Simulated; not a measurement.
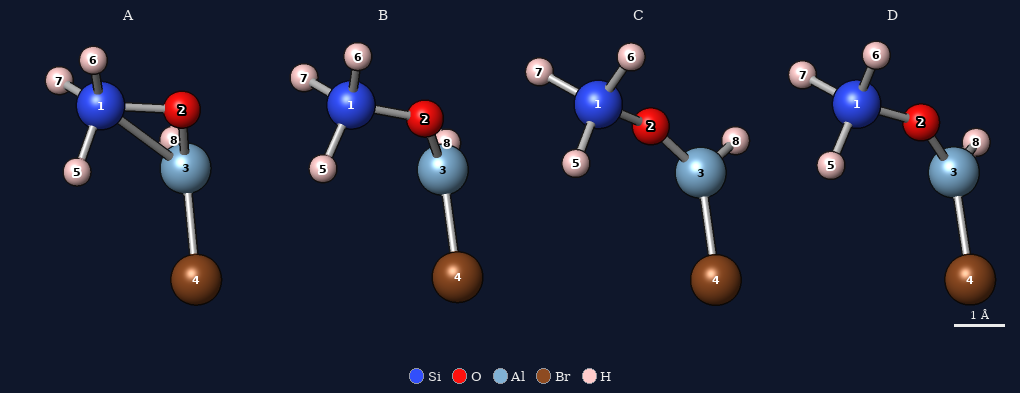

4 geometries from one relaxation of AlSiH$_{4}$OBr (coarse preliminary run), in shuffled order. The picture is a ball-and-stick view, seen from a free direction.

The start comes from a force field.

Computed with RKS PBE-D4/def2-SVP. Settings: force threshold 0.03 eV/Å; at most 200 steps.

Q: Put them in the order of the run, from the start to the converged end.

A: A, B, D, C. They are steps 0, 3, 5, 8, at +62.1 kJ/mol, +15.7 kJ/mol, +4.35 kJ/mol relative to the last. O2 moves most after the best rigid fit: 1.12 Å. By element the largest moves are O 1.12 Å, H 1.06 Å, Al 0.30 Å, Si 0.29 Å, Br 0.22 Å. Near-neighbour distances that change, for instance: Si1–Al3 2.796 → 3.329 Å, O2–Al3 1.832 → 1.703 Å, Al3–H8 1.651 → 1.579 Å, Si1–H7 1.445 → 1.504 Å. Bond angles that change, for instance: Si1–O2–Al3 104.3° → 161.4°, O2–Si1–H7 114.2° → 109.3°, H5–Si1–H6 104.7° → 108.9°. Among other motions, torsion angles change about O2–Al3 by about 85°, Si1–O2 by about 65°. After 8 geometry steps the energy has fallen by 62.1 kJ/mol. Largest force component: 2.1 eV/Å at the start, 0.021 eV/Å at the end. Cost: 11 s on 4 threads of Arm Neoverse V2 (shared host).
